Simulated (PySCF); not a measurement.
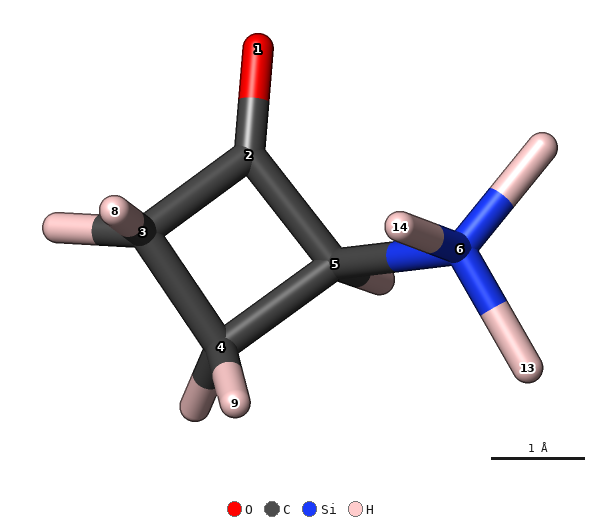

Fig. 1: The input geometry (stick view, seen at a tilt; atoms are numbered from 1 in the order of the input).

C$_{4}$H$_{8}$OSi: geometry relaxation

C$_{4}$H$_{8}$OSi, computed with PBE0-D3(BJ)/def2-SVP geometry optimisation, gas phase (PySCF 2.14.0).

It belongs to a series of runs on one base structure; here: constitutional isomer.

### The input
```
{"job": {"xc": "PBE0", "basis": "def2-SVP", "d3": "d3bj", "grid": 1, "shake": 0.01, "kind": "geom"}, "charge": 0, "multiplicity": 1}
O      0.587160     1.688370     1.484880
C      0.595840     0.764190     0.740940
C      1.630070     0.214550    -0.209920
C      0.774580    -1.000590    -0.431270
C     -0.367150    -0.332900     0.397930
Si    -1.867260     0.338170    -0.576050
H      2.627140     0.020680     0.258820
H      1.819280     0.847560    -1.084500
H      0.483890    -1.197930    -1.447300
H      1.126010    -1.918770     0.030110
H     -0.727550    -0.888650     1.282820
H     -2.657530     1.183930     0.307470
H     -2.653580    -0.818370    -1.046250
H     -1.378050     1.084680    -1.720390
```

The first line tells a small driver script what to run in PySCF; the rest is the geometry in Å.

Launched with:
```bash
OMP_NUM_THREADS=1 python <driver script> task.json out
```

### Output
```
step   0  E = -521.27800895  max force = 0.036734
step   1  E = -521.28269391  max force = 0.003847
step   2  E = -521.28278081  max force = 0.000819
step   3  E = -521.28279191  max force = 0.000248
optimisation converged
```

### Trajectory as extended XYZ (Å, eV, eV/Å), 4 frames, from step=0 to step=3
```
14
Properties=species:S:1:pos:R:3:forces:R:3 step=0 energy=-14184.69713
O     0.5872    1.6884    1.4849   -0.1758   0.7978   0.7322
C     0.5958    0.7642    0.7409    0.3977  -0.2104  -0.4094
C     1.6301    0.2145   -0.2099    1.8889   0.2923   0.2648
C     0.7746   -1.0006   -0.4313   -1.2446  -0.1147   0.3571
C    -0.3671   -0.3329    0.3979   -0.5546  -0.3289   0.1264
Si   -1.8673    0.3382   -0.5760    0.4848  -0.8672   0.5923
H     2.6271    0.0207    0.2588   -0.4521   0.2028  -0.1582
H     1.8193    0.8476   -1.0845   -0.0655   0.1371  -0.1749
H     0.4839   -1.1979   -1.4473   -0.0108  -0.2909  -0.8901
H     1.1260   -1.9188    0.0301    0.2687  -0.3261   0.1208
H    -0.7276   -0.8887    1.2828   -0.1158   0.0435  -0.0829
H    -2.6575    1.1839    0.3075   -0.4227   0.4139   0.3412
H    -2.6536   -0.8184   -1.0462   -0.2660  -0.2215  -0.1549
H    -1.3780    1.0847   -1.7204    0.2677   0.4722  -0.6645
14
Properties=species:S:1:pos:R:3:forces:R:3 step=1 energy=-14184.82461
O     0.7316    1.9096    1.7120    0.0217  -0.1431  -0.1208
C     0.7410    1.0011    0.9320   -0.0376   0.1978   0.1480
C     1.7694    0.4630   -0.0559   -0.0992  -0.0467   0.0059
C     0.8449   -0.7558   -0.2825   -0.0333  -0.0170  -0.0424
C    -0.2587   -0.0964    0.5941   -0.0540  -0.0685  -0.0181
Si   -1.8024    0.5124   -0.3223    0.0715   0.1408  -0.0660
H     2.7621    0.2741    0.3734    0.0863  -0.0164   0.0365
H     1.8920    1.1203   -0.9294    0.0037   0.0460  -0.0495
H     0.5718   -0.9542   -1.3306    0.0259   0.0089   0.0402
H     1.2354   -1.6855    0.1536    0.0072  -0.0049  -0.0118
H    -0.5928   -0.6636    1.4791    0.0069  -0.0176   0.0208
H    -2.6381    1.3745    0.5627    0.0067  -0.0133   0.0110
H    -2.6214   -0.6389   -0.8084    0.0435  -0.0356   0.0169
H    -1.3449    1.3099   -1.5067   -0.0492  -0.0304   0.0292
14
Properties=species:S:1:pos:R:3:forces:R:3 step=2 energy=-14184.82697
O     0.7342    1.9058    1.7156   -0.0041  -0.0285  -0.0200
C     0.7397    1.0002    0.9348    0.0151   0.0396   0.0403
C     1.7672    0.4618   -0.0545    0.0092  -0.0120  -0.0107
C     0.8420   -0.7556   -0.2849   -0.0098   0.0104   0.0019
C    -0.2607   -0.0965    0.5931   -0.0137  -0.0371   0.0119
Si   -1.7986    0.5197   -0.3241    0.0089   0.0421  -0.0188
H     2.7625    0.2702    0.3754   -0.0062   0.0057  -0.0053
H     1.8907    1.1229   -0.9275    0.0036   0.0018   0.0008
H     0.5716   -0.9500   -1.3330    0.0018   0.0009   0.0000
H     1.2323   -1.6872    0.1475    0.0014   0.0002  -0.0040
H    -0.5956   -0.6665    1.4769   -0.0058   0.0015  -0.0071
H    -2.6377    1.3731    0.5657    0.0008  -0.0056   0.0051
H    -2.6027   -0.6446   -0.8040    0.0107  -0.0149   0.0000
H    -1.3553    1.3172   -1.5102   -0.0120  -0.0040   0.0059
14
Properties=species:S:1:pos:R:3:forces:R:3 step=3 energy=-14184.82728
O     0.7357    1.9006    1.7223    0.0053   0.0051   0.0090
C     0.7410    0.9979    0.9389   -0.0052  -0.0128  -0.0074
C     1.7671    0.4617   -0.0541    0.0076   0.0023  -0.0023
C     0.8407   -0.7542   -0.2868   -0.0014   0.0087  -0.0007
C    -0.2612   -0.0971    0.5930    0.0122  -0.0010   0.0122
Si   -1.7971    0.5234   -0.3248   -0.0052  -0.0035   0.0025
H     2.7628    0.2686    0.3739   -0.0028   0.0012  -0.0034
H     1.8903    1.1253   -0.9255   -0.0006  -0.0012   0.0068
H     0.5700   -0.9453   -1.3354   -0.0013  -0.0022  -0.0064
H     1.2307   -1.6875    0.1422    0.0012   0.0005  -0.0013
H    -0.5983   -0.6696    1.4743   -0.0103   0.0002  -0.0064
H    -2.6395    1.3698    0.5684   -0.0018  -0.0028   0.0016
H    -2.5926   -0.6470   -0.8055    0.0008   0.0006  -0.0040
H    -1.3598    1.3239   -1.5098    0.0015   0.0048  -0.0002
```

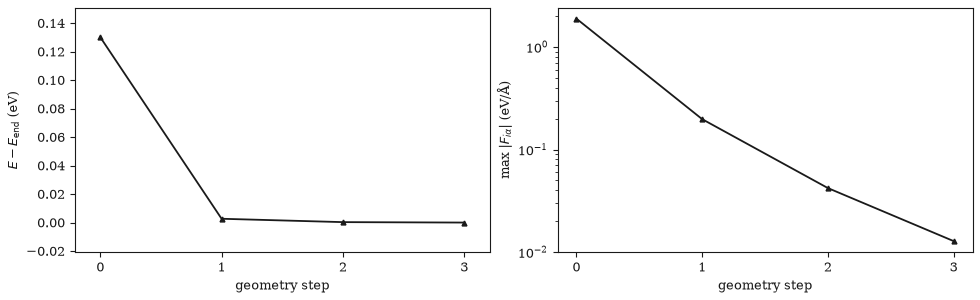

Fig. 2: Progress of the relaxation, step by step (steps are counted from 0).

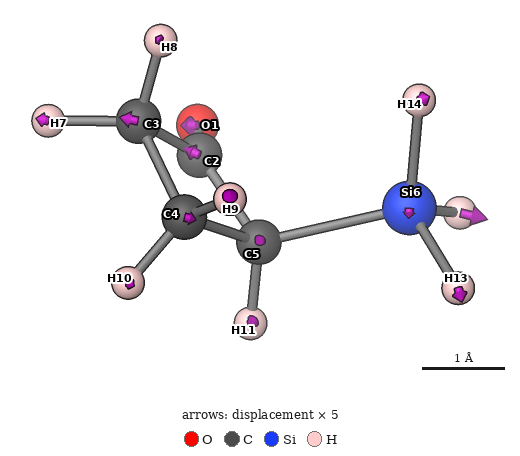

Fig. 3: The starting structure with the displacements as pink arrows, magnified 5 times (ball-and-stick view, seen at an oblique angle). The two geometries are laid on each other by the best rigid fit. The energy falls by 0.130 eV in 3 geometry steps. Largest force component: 1.9 eV/Å at the start, 0.013 eV/Å at the end. The atom that moves furthest after the best rigid fit is H12 (0.073 Å). By element the largest moves are H 0.073 Å, O 0.053 Å, C 0.051 Å, Si 0.028 Å. Distances before and after: Si6–H14 1.451 → 1.495 Å, C3–C4 1.502 → 1.546 Å, Si6–H12 1.456 → 1.491 Å, C2–C5 1.500 → 1.524 Å. Among the angles that change: C5–C4–H9 112.5° → 116.0°, C2–C5–Si6 111.3° → 114.1°, C3–C4–H10 115.9° → 113.4°. (Atoms are counted from 1 in the order of the input.)

### Results in brief

| quantity | value |
| --- | --- |
| outcome | converged |
| total energy | −521.282792 hartree |
| dipole moment | 2.70 D |
| point group | C1 |
| hardware | 1 CPU thread, shared host |
| wall time | 24 s |
| peak memory | 0.51 GiB |

Hardware: one thread of Arm Neoverse V2. The machine was shared with other jobs.
